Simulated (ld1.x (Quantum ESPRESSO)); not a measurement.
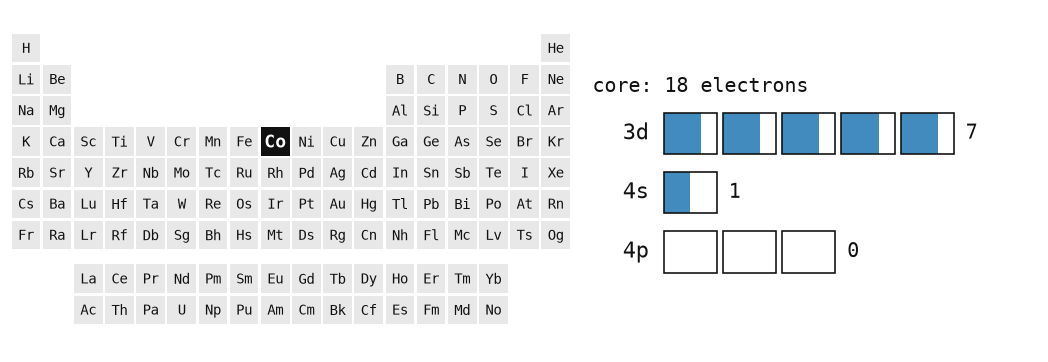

Left, the place of cobalt in the periodic table; right, the valence shells of the reference configuration: a box for each of the 2l + 1 orbitals, shaded by the share of the shell that is filled, with the electron count at the right.

**Run report: Co, pseudopotential generation (part 1 of 2)**

Cobalt (Co, Z = 27), core [Ar], reference valence 3d7 4s1 4p0 (an ion of charge +1), valence charge 9. Computed at this level: PAW potential, PBE, fully relativistic, made with ld1.x (Quantum ESPRESSO) 7.5.

### Input file
```
 &input
   title='Co', zed=27., rel=2, dft='PBE', iswitch=3,
   config='[Ar] 3d7 4s1 4p0', rel_dist='average',
   nld=5, rlderiv=2.25, eminld=-3.0, emaxld=5.0, deld=0.02
 /
 &inputp
   pseudotype=3, lpaw=.true., tm=.true., lloc=-2, rcloc=1.05,
   nlcc=.true., new_core_ps=.true., rcore=0.45,
   which_augfun='BESSEL', rmatch_augfun=0.60,
   file_pseudopw='Co.UPF', file_wfcaegen='ae.wfc', file_wfcncgen='nc.wfc', file_beta='beta', file_chi='chi', file_wfcusgen='us.wfc'
 /
6
4S  1  0   1.00   0.00  1.75  2.00  0.0
4S  1  0   0.00   0.10  1.75  2.00  0.0
4P  2  1   0.00   0.00  1.60  2.05  0.0
4P  2  1   0.00   1.85  1.60  2.05  0.0
3D  3  2   7.00   0.00  0.65  0.80  0.0
3D  3  2   0.00  -0.95  0.65  0.80  0.0
 &test
   configts(1)='3d7 4s1 4p0'
 /
```

### Input of the test run
```
 &input
   title='Co', zed=27., rel=2, dft='PBE', iswitch=2,
   config='[Ar] 3d7 4s1 4p0', rel_dist='average'
 /
 &test
   file_pseudo='Co.UPF', nconf=8,
   configts(1)='3d7 4s1 4p0',
   configts(2)='3d7 4s2 4p0',
   configts(3)='3d7 4s0 4p0',
   configts(4)='3d6 4s0 4p0',
   configts(5)='3d7 4s0 4p2',
   configts(6)='3d6 4s2 4p1',
   configts(7)='3d7 4s0 4p1',
   configts(8)='3d7 4s1.5 4p0'
 /
```

Run as:
```bash
ld1.x < Co.in > Co.out
```

### The program's output
```
     Program LD1 v.7.5
     --------------------------- All-electron run ----------------------------

     Co
     dirac relativistic calculation

     atomic number is 27.00
     dft =PBE   lsd =0 sic =0 latt =0  beta=0.20 tr2=1.0E-14
     Exchange-correlation= PBE
                           (   1   4   3   4   0   0   0)
     mesh =1193 r(mesh) =  99.89935 a.u. xmin = -7.00 dx = 0.01250
     1 Ry =  13.60569312 eV, c = 137.03599908

     n l j   nl                  e(Ry)          e(Ha)          e(eV)
     Spin orbit split results
     1 0 0.5 1S 1( 2.00)      -558.6074      -279.3037     -7600.2412
     2 0 0.5 2S 1( 2.00)       -66.6935       -33.3468      -907.4115
     2 1 0.5 2P 1( 2.00)       -57.9399       -28.9699      -788.3122
     2 1 1.5 2P 1( 4.00)       -56.8503       -28.4251      -773.4876
     3 0 0.5 3S 1( 2.00)        -8.1730        -4.0865      -111.1992
     3 1 0.5 3P 1( 2.00)        -5.5635        -2.7818       -75.6953
     3 1 1.5 3P 1( 4.00)        -5.4275        -2.7138       -73.8454
     3 2 1.5 3D 1( 2.80)        -1.2550        -0.6275       -17.0753
     3 2 2.5 3D 1( 4.20)        -1.2407        -0.6204       -16.8807
     4 0 0.5 4S 1( 1.00)        -0.9379        -0.4690       -12.7614
     4 1 0.5 4P 1( 0.00)        -0.5533        -0.2767        -7.5283
     4 1 1.5 4P 1( 0.00)        -0.5466        -0.2733        -7.4374
     Averaged results
     1 0     1S 1( 2.00)      -558.6074      -279.3037     -7600.2412
     2 0     2S 1( 2.00)       -66.6935       -33.3468      -907.4115
     2 1     2P 1( 6.00)       -57.2135       -28.6067      -778.4292
     3 0     3S 1( 2.00)        -8.1730        -4.0865      -111.1992
     3 1     3P 1( 6.00)        -5.4729        -2.7364       -74.4620
     3 2     3D 1( 7.00)        -1.2464        -0.6232       -16.9585
     4 0     4S 1( 1.00)        -0.9379        -0.4690       -12.7614
     4 1     4P 1( 0.00)        -0.5489        -0.2744        -7.4677

     final scf error:  9.8E-15 reached in  27 iterations

     Etot =   -2785.697400 Ry,   -1392.848700 Ha,  -37901.343956 eV

     Ekin =    2827.565372 Ry,    1413.782686 Ha,   38470.986737 eV
     Encl =   -6663.168312 Ry,   -3331.584156 Ha,  -90657.023276 eV
     Eh   =    1168.233140 Ry,     584.116570 Ha,   15894.621601 eV
     Exc  =    -118.327600 Ry,     -59.163800 Ha,   -1609.929018 eV

     normalization and overlap integrals

     s(1S/1S) =  1.000000  <r> =   0.0562  <r2> =    0.0042  r(max) =   0.0366
     s(2S/2S) =  1.000000  <r> =   0.2553  <r2> =    0.0770  r(max) =   0.2131
     s(2P/2P) =  1.000000  <r> =   0.2228  <r2> =    0.0611  r(max) =   0.1702
     s(2P/2P) =  1.000000  <r> =   0.2259  <r2> =    0.0627  r(max) =   0.1723
     s(3S/3S) =  1.000000  <r> =   0.7739  <r2> =    0.6920  r(max) =   0.6648
     s(3P/3P) =  1.000000  <r> =   0.8099  <r2> =    0.7746  r(max) =   0.6731
     s(3P/3P) =  1.000000  <r> =   0.8197  <r2> =    0.7933  r(max) =   0.6816
     s(3D/3D) =  1.000000  <r> =   1.0436  <r2> =    1.4458  r(max) =   0.6648
     s(3D/3D) =  1.000000  <r> =   1.0499  <r2> =    1.4641  r(max) =   0.6731
     s(4S/4S) =  1.000000  <r> =   2.6230  <r2> =    7.8941  r(max) =   2.2071
     s(4P/4P) =  1.000000  <r> =   3.3407  <r2> =   12.9143  r(max) =   2.7296
     s(4P/4P) =  1.000000  <r> =   3.3734  <r2> =   13.1609  r(max) =   2.7640

     ------------------------ End of All-electron run ------------------------

     --------------------- Generating PAW atomic setup --------------------

      Generating local potential from pseudized AE potential:
      Matching radius rcloc =   1.0500
      Enforcing V''(0)=0 (lloc=-2)

      Local pseudo, rcloc= 1.056 Estimated cut-off energy=    28.37 Ry

      Computing core charge for nlcc:

       r > 0.45 : true rho core
      Core charge pseudized with two Bessel functions
      Integrated core pseudo-charge :  11.23

     Fully relativistic calculation: |psi|^2

     Wfc 4S LC norm =  0.99995945 SC norm =  0.00003699 missing  0.00000356
     Speed at rcutus      0.682 a.u.,  v/c =  0.004980,  (v/c)^2 =  0.00002480

     Wfc 4P LC norm =  0.99997506 SC norm =  0.00002448 missing  0.00000046
     Speed at rcutus      0.599 a.u.,  v/c =  0.004371,  (v/c)^2 =  0.00001910

     Wfc 4P LC norm =  0.99997547 SC norm =  0.00001884 missing  0.00000569
     Speed at rcutus      0.591 a.u.,  v/c =  0.004316,  (v/c)^2 =  0.00001863

     Wfc 3D LC norm =  0.99978360 SC norm =  0.00021637 missing  0.00000003
     Speed at rcutus      3.132 a.u.,  v/c =  0.022859,  (v/c)^2 =  0.00052253

     Wfc 3D LC norm =  0.99978543 SC norm =  0.00021335 missing  0.00000122
     Speed at rcutus      3.129 a.u.,  v/c =  0.022834,  (v/c)^2 =  0.00052137
      Wfc-us  4S rcutus= 2.022  Estimated cut-off energy=    10.54 Ry
      Wfc-us  4S rcutus= 2.022  Estimated cut-off energy=    12.05 Ry
      Wfc-us  4P rcutus= 2.073  Estimated cut-off energy=    16.50 Ry
      Wfc-us  4P rcutus= 2.073  Estimated cut-off energy=    16.45 Ry
      Wfc-us  4P rcutus= 2.073  Estimated cut-off energy=    20.40 Ry
      Wfc-us  4P rcutus= 2.073  Estimated cut-off energy=    20.26 Ry
      Wfc-us  3D rcutus= 0.802  Estimated cut-off energy=   174.44 Ry
      Wfc-us  3D rcutus= 0.802  Estimated cut-off energy=   174.39 Ry
      Wfc-us  3D rcutus= 0.802  Estimated cut-off energy=   175.26 Ry
      Wfc-us  3D rcutus= 0.802  Estimated cut-off energy=   175.16 Ry

     Required augmentation: BESSEL   radius:    0.600000
     Suggested rho cutoff for augmentation: 274.42 Ry

     Estimated PAW energy = -160.885942 Ryd

     The PAW screened D coefficients
     0.78282     0.84839     0.00000     0.00000     0.00000     0.00000
     0.00000     0.00000     0.00000     0.00000
     0.84839     0.92072     0.00000     0.00000     0.00000     0.00000
     0.00000     0.00000     0.00000     0.00000
     0.00000     0.00000     0.20568     0.00000     0.38423     0.00000
     0.00000     0.00000     0.00000     0.00000
     0.00000     0.00000     0.00000     0.19272     0.00000     0.36943
     0.00000     0.00000     0.00000     0.00000
     0.00000     0.00000     0.38423     0.00000     0.71278     0.00000
     0.00000     0.00000     0.00000     0.00000
     0.00000     0.00000     0.00000     0.36943     0.00000     0.70006
     0.00000     0.00000     0.00000     0.00000
     0.00000     0.00000     0.00000     0.00000     0.00000     0.00000
    -5.21825     0.00000    -4.04696     0.00000
     0.00000     0.00000     0.00000     0.00000     0.00000     0.00000
     0.00000    -5.16062     0.00000    -4.01943
     0.00000     0.00000     0.00000     0.00000     0.00000     0.00000
    -4.04696     0.00000    -3.13851     0.00000
     0.00000     0.00000     0.00000     0.00000     0.00000     0.00000
     0.00000    -4.01943     0.00000    -3.13053

     The PAW descreened D coefficients (US)
     0.03966    -0.00400     0.00000     0.00000     0.00000     0.00000
     0.00000     0.00000     0.00000     0.00000
    -0.00400    -0.04760     0.00000     0.00000     0.00000     0.00000
     0.00000     0.00000     0.00000     0.00000
     0.00000     0.00000     0.17251     0.00000     0.13496     0.00000
     0.00000     0.00000     0.00000     0.00000
     0.00000     0.00000     0.00000     0.19406     0.00000     0.16801
     0.00000     0.00000     0.00000     0.00000
     0.00000     0.00000     0.13496     0.00000     0.01914     0.00000
     0.00000     0.00000     0.00000     0.00000
     0.00000     0.00000     0.00000     0.16801     0.00000     0.06399
     0.00000     0.00000     0.00000     0.00000
     0.00000     0.00000     0.00000     0.00000     0.00000     0.00000
    -4.18822     0.00000    -3.23539     0.00000
     0.00000     0.00000     0.00000     0.00000     0.00000     0.00000
     0.00000    -4.15183     0.00000    -3.22171
     0.00000     0.00000     0.00000     0.00000     0.00000     0.00000
    -3.23539     0.00000    -2.49904     0.00000
     0.00000     0.00000     0.00000     0.00000     0.00000     0.00000
     0.00000    -3.22171     0.00000    -2.49982

     ------------------- End of pseudopotential generation -------------------

     --------------------------- All-electron run ----------------------------

     Co
     dirac relativistic calculation

     atomic number is 27.00
     dft = SLA  PW   PBX  PBC   lsd =0 sic =0 latt =0  beta=0.20 tr2=1.0E-14
     Exchange-correlation=  SLA  PW   PBX  PBC
                           (   1   4   3   4   0   0   0)
     mesh =1193 r(mesh) =  99.89935 a.u. xmin = -7.00 dx = 0.01250
     1 Ry =  13.60569312 eV, c = 137.03599908

     n l j   nl                  e(Ry)          e(Ha)          e(eV)
     Spin orbit split results
     1 0 0.5 1S 1( 2.00)      -558.6074      -279.3037     -7600.2412
     2 0 0.5 2S 1( 2.00)       -66.6935       -33.3468      -907.4115
     2 1 0.5 2P 1( 2.00)       -57.9399       -28.9699      -788.3122
     2 1 1.5 2P 1( 4.00)       -56.8503       -28.4251      -773.4876
     3 0 0.5 3S 1( 2.00)        -8.1730        -4.0865      -111.1992
     3 1 0.5 3P 1( 2.00)        -5.5635        -2.7818       -75.6953
     3 1 1.5 3P 1( 4.00)        -5.4275        -2.7138       -73.8454
     3 2 1.5 3D 1( 2.80)        -1.2550        -0.6275       -17.0753
     3 2 2.5 3D 1( 4.20)        -1.2407        -0.6204       -16.8807
     4 0 0.5 4S 1( 1.00)        -0.9379        -0.4690       -12.7614
     4 1 0.5 4P 1( 0.00)        -0.5533        -0.2767        -7.5283
     4 1 1.5 4P 1( 0.00)        -0.5466        -0.2733        -7.4374
     Averaged results
     1 0     1S 1( 2.00)      -558.6074      -279.3037     -7600.2412
     2 0     2S 1( 2.00)       -66.6935       -33.3468      -907.4115
     2 1     2P 1( 6.00)       -57.2135       -28.6067      -778.4292
     3 0     3S 1( 2.00)        -8.1730        -4.0865      -111.1992
     3 1     3P 1( 6.00)        -5.4729        -2.7364       -74.4620
     3 2     3D 1( 7.00)        -1.2464        -0.6232       -16.9585
     4 0     4S 1( 1.00)        -0.9379        -0.4690       -12.7614
     4 1     4P 1( 0.00)        -0.5489        -0.2744        -7.4677

     final scf error:  9.8E-15 reached in  27 iterations

     Etot =   -2785.697400 Ry,   -1392.848700 Ha,  -37901.343956 eV

     Ekin =    2827.565372 Ry,    1413.782686 Ha,   38470.986737 eV
     Encl =   -6663.168312 Ry,   -3331.584156 Ha,  -90657.023276 eV
     Eh   =    1168.233140 Ry,     584.116570 Ha,   15894.621601 eV
     Exc  =    -118.327600 Ry,     -59.163800 Ha,   -1609.929018 eV

     normalization and overlap integrals

     s(1S/1S) =  1.000000  <r> =   0.0562  <r2> =    0.0042  r(max) =   0.0366
     s(2S/2S) =  1.000000  <r> =   0.2553  <r2> =    0.0770  r(max) =   0.2131
     s(2P/2P) =  1.000000  <r> =   0.2228  <r2> =    0.0611  r(max) =   0.1702
     s(2P/2P) =  1.000000  <r> =   0.2259  <r2> =    0.0627  r(max) =   0.1723
     s(3S/3S) =  1.000000  <r> =   0.7739  <r2> =    0.6920  r(max) =   0.6648
     s(3P/3P) =  1.000000  <r> =   0.8099  <r2> =    0.7746  r(max) =   0.6731
     s(3P/3P) =  1.000000  <r> =   0.8197  <r2> =    0.7933  r(max) =   0.6816
     s(3D/3D) =  1.000000  <r> =   1.0436  <r2> =    1.4458  r(max) =   0.6648
     s(3D/3D) =  1.000000  <r> =   1.0499  <r2> =    1.4641  r(max) =   0.6731
     s(4S/4S) =  1.000000  <r> =   2.6230  <r2> =    7.8941  r(max) =   2.2071
     s(4P/4P) =  1.000000  <r> =   3.3407  <r2> =   12.9143  r(max) =   2.7296
     s(4P/4P) =  1.000000  <r> =   3.3734  <r2> =   13.1609  r(max) =   2.7640

     ------------------------ End of All-electron run ------------------------

     Computing logarithmic derivative in   2.24888
     Computing logarithmic derivative in   2.24888
     Computing the partial wave expansion
     R is outside the sphere for l=    0 j= 0.50
     R is outside the sphere for l=    0 j= 0.50
     R is outside the sphere for l=    1 j= 0.50
     R is outside the sphere for l=    1 j= 0.50
     R is outside the sphere for l=    1 j= 1.50
     R is outside the sphere for l=    1 j= 1.50
     R is outside the sphere for l=    2 j= 1.50
     R is outside the sphere for l=    2 j= 1.50
     R is outside the sphere for l=    2 j= 2.50
     R is outside the sphere for l=    2 j= 2.50

     ---------------------- Testing the pseudopotential ----------------------

     Co
     dirac relativistic calculation

     atomic number is 27.00   valence charge is  9.00
     dft = SLA  PW   PBX  PBC   lsd =0 sic =0 latt =0  beta=0.20 tr2=1.0E-14
     mesh =1193 r(mesh) =  99.89935 xmin = -7.00 dx = 0.01250

     n l  j  nl             e AE (Ry)       e PS (Ry)    De AE-PS (Ry)
     3 2 1.5 3D   1( 2.80)       -1.25501       -1.25497       -0.00004
     3 2 2.5 3D   1( 4.20)       -1.24070       -1.24075        0.00004
     1 0 0.5 4S   1( 1.00)       -0.93795       -0.93795        0.00000
     2 1 0.5 4P   1( 0.00)       -0.55332       -0.55332       -0.00000
     2 1 1.5 4P   1( 0.00)       -0.54664       -0.54664        0.00000

     eps = 1.1E-15  iter =  4

     Etot =   -2785.697400 Ry,   -1392.848700 Ha,  -37901.343956 eV
     Etotps =  -160.885975 Ry,     -80.442987 Ha,   -2188.965202 eV

     Ekin =     116.452907 Ry,      58.226453 Ha,    1584.422513 eV
     Encl =    -209.343526 Ry,    -104.671763 Ha,   -2848.263778 eV
     Ehrt =      50.332246 Ry,      25.166123 Ha,     684.805088 eV
     Ecxc =    -118.327601 Ry,     -59.163800 Ha,   -1609.929025 eV
     (Ecc =     -26.804776 Ry,     -13.402388 Ha,    -364.697556 eV)

     ---------------------- End of pseudopotential test ----------------------
```

### Output of the test run (extracts)
```
     ---------------------- Testing the pseudopotential ----------------------

     Co
     dirac relativistic calculation

     atomic number is 27.00   valence charge is  9.00
     dft =SLA  PW   PBX  PBC   lsd =0 sic =0 latt =0  beta=0.20 tr2=1.0E-14
     mesh =1193 r(mesh) =  99.89935 xmin = -7.00 dx = 0.01250

     n l  j  nl             e AE (Ry)       e PS (Ry)    De AE-PS (Ry)
     3 2 1.5 3D   1( 2.80)       -1.25501       -1.25497       -0.00004
     3 2 2.5 3D   1( 4.20)       -1.24070       -1.24075        0.00004
     1 0 0.5 4S   1( 1.00)       -0.93795       -0.93795        0.00000
     2 1 0.5 4P   1( 0.00)       -0.55332       -0.55332       -0.00000
     2 1 1.5 4P   1( 0.00)       -0.54664       -0.54664        0.00000

     eps = 1.1E-15  iter =  4

     Etot =   -2785.697400 Ry,   -1392.848700 Ha,  -37901.343956 eV
     Etotps =  -160.885975 Ry,     -80.442987 Ha,   -2188.965202 eV

     Ekin =     116.452907 Ry,      58.226453 Ha,    1584.422513 eV
     Encl =    -209.343526 Ry,    -104.671763 Ha,   -2848.263778 eV
     Ehrt =      50.332246 Ry,      25.166123 Ha,     684.805088 eV
     Ecxc =    -118.327601 Ry,     -59.163800 Ha,   -1609.929025 eV
     (Ecc =     -26.804776 Ry,     -13.402388 Ha,    -364.697556 eV)

     ---------------------- End of pseudopotential test ----------------------

     ---------------------- Testing the pseudopotential ----------------------

     Co
     dirac relativistic calculation

     atomic number is 27.00   valence charge is  9.00
     dft =SLA  PW   PBX  PBC   lsd =0 sic =0 latt =0  beta=0.20 tr2=1.0E-14
     mesh =1193 r(mesh) =  99.89935 xmin = -7.00 dx = 0.01250

     n l  j  nl             e AE (Ry)       e PS (Ry)    De AE-PS (Ry)
     3 2 1.5 3D   1( 2.80)       -0.61148       -0.61156        0.00008
     3 2 2.5 3D   1( 4.20)       -0.59735       -0.59750        0.00015
     1 0 0.5 4S   1( 2.00)       -0.40198       -0.40206        0.00008
     2 1 0.5 4P   1( 0.00)       -0.09618       -0.09614       -0.00004
     2 1 1.5 4P   1( 0.00)       -0.09270       -0.09266       -0.00003

     eps = 1.1E-15  iter = 13

     Etot =   -2786.361113 Ry,   -1393.180557 Ha,  -37910.374238 eV
     Etotps =  -161.549711 Ry,     -80.774856 Ha,   -2197.995792 eV
     dEtot_ae =      -0.663714 Ry
     dEtot_ps =      -0.663736 Ry,   Delta E=       0.000023 Ry

     Ekin =     117.030278 Ry,      58.515139 Ha,    1592.278051 eV
     Encl =    -215.632746 Ry,    -107.816373 Ha,   -2933.832974 eV
     Ehrt =      55.760559 Ry,      27.880280 Ha,     758.661058 eV
     Ecxc =    -118.707802 Ry,     -59.353901 Ha,   -1615.101928 eV
     (Ecc =     -26.804776 Ry,     -13.402388 Ha,    -364.697556 eV)

     ---------------------- End of pseudopotential test ----------------------

     ---------------------- Testing the pseudopotential ----------------------

     Co
     dirac relativistic calculation

     atomic number is 27.00   valence charge is  9.00
     dft =SLA  PW   PBX  PBC   lsd =0 sic =0 latt =0  beta=0.20 tr2=1.0E-14
     mesh =1193 r(mesh) =  99.89935 xmin = -7.00 dx = 0.01250

     n l  j  nl             e AE (Ry)       e PS (Ry)    De AE-PS (Ry)
     3 2 1.5 3D   1( 2.80)       -1.99781       -1.99865        0.00084
     3 2 2.5 3D   1( 4.20)       -1.98326       -1.98416        0.00091
     1 0 0.5 4S   1( 0.00)       -1.53856       -1.53710       -0.00146
     2 1 0.5 4P   1( 0.00)       -1.08502       -1.08430       -0.00072
     2 1 1.5 4P   1( 0.00)       -1.07506       -1.07440       -0.00066

     eps = 9.4E-16  iter = 11

     Etot =   -2784.463674 Ry,   -1392.231837 Ha,  -37884.558258 eV
     Etotps =  -159.652886 Ry,     -79.826443 Ha,   -2172.188172 eV
     dEtot_ae =       1.233726 Ry
     dEtot_ps =       1.233089 Ry,   Delta E=       0.000637 Ry

     Ekin =     115.075763 Ry,      57.537881 Ha,    1565.685517 eV
     Encl =    -201.528790 Ry,    -100.764395 Ha,   -2741.938875 eV
     Ehrt =      44.716191 Ry,      22.358096 Ha,     608.394773 eV
     Ecxc =    -117.916050 Ry,     -58.958025 Ha,   -1604.329588 eV
     (Ecc =     -26.804776 Ry,     -13.402388 Ha,    -364.697556 eV)

     ---------------------- End of pseudopotential test ----------------------

     ---------------------- Testing the pseudopotential ----------------------

     Co
     dirac relativistic calculation

     atomic number is 27.00   valence charge is  9.00
     dft =SLA  PW   PBX  PBC   lsd =0 sic =0 latt =0  beta=0.20 tr2=1.0E-14
     mesh =1193 r(mesh) =  99.89935 xmin = -7.00 dx = 0.01250

     n l  j  nl             e AE (Ry)       e PS (Ry)    De AE-PS (Ry)
     3 2 1.5 3D   1( 2.40)       -3.32919       -3.37530        0.04611  !
     3 2 2.5 3D   1( 3.60)       -3.31295       -3.35886        0.04591  !
     1 0 0.5 4S   1( 0.00)       -2.38125       -2.38813        0.00689  !
     2 1 0.5 4P   1( 0.00)       -1.83331       -1.84047        0.00717  !
     2 1 1.5 4P   1( 0.00)       -1.81836       -1.81836        0.00000

     eps = 1.7E-15  iter = 11

     Etot =   -2781.827324 Ry,   -1390.913662 Ha,  -37848.688887 eV
     Etotps =  -156.996688 Ry,     -78.498344 Ha,   -2136.048758 eV
     dEtot_ae =       3.870076 Ry
     dEtot_ps =       3.889287 Ry,   Delta E=      -0.019211 Ry

     Ekin =     109.337984 Ry,      54.668992 Ha,    1487.619059 eV
     Encl =    -185.404415 Ry,     -92.702207 Ha,   -2522.555572 eV
     Ehrt =      35.588175 Ry,      17.794088 Ha,     484.201793 eV
     Ecxc =    -116.518433 Ry,     -58.259216 Ha,   -1585.314038 eV
     (Ecc =     -26.804776 Ry,     -13.402388 Ha,    -364.697556 eV)

     ---------------------- End of pseudopotential test ----------------------
```

(Continued in part 2.) Outcome of the run: generated.

The calculation behind this needed 3.1 s (wall time) on one thread (processor not recorded).
